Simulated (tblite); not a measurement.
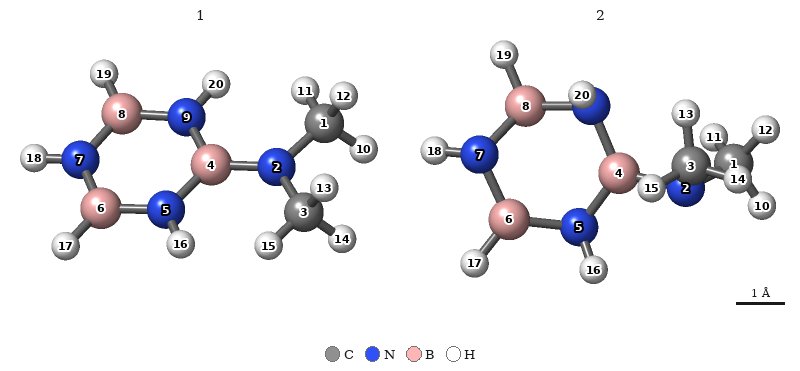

Two geometries of C₂H₁₁B₃N₄, drawn at one scale. One is the start of a relaxation, the other its converged end. The picture is a ball-and-stick view, seen at a tilt.

The calculation used GFN2-xTB geometry optimisation, gas phase in tblite 0.8.0. 

### Which of the two is the end point?

Structure 1 is the relaxed one. H20 moves most after the best rigid fit: 2.21 Å. Largest moves by element: H 2.21 Å, N 1.26 Å, C 1.08 Å, B 0.63 Å. Near-neighbour distances that change, for instance: B8–N9 1.532 → 1.411 Å, N7–B8 1.524 → 1.418 Å, B4–N9 1.537 → 1.436 Å, N5–B6 1.510 → 1.411 Å. Among the angles between lasting bonds that change: C3–N2–B4 107.4° → 124.9°, B6–N7–B8 108.2° → 122.6°, B4–N9–B8 110.2° → 123.7°. The energy falls by 84.0 kcal/mol in 191 geometry steps.

Run time: the GFN2-xTB geometry optimisation behind this (20 atoms in its input) needed 1.3 s (wall time) on one thread of AMD EPYC 9B14, with a peak memory of 0.18 GiB. The host was shared with other jobs.
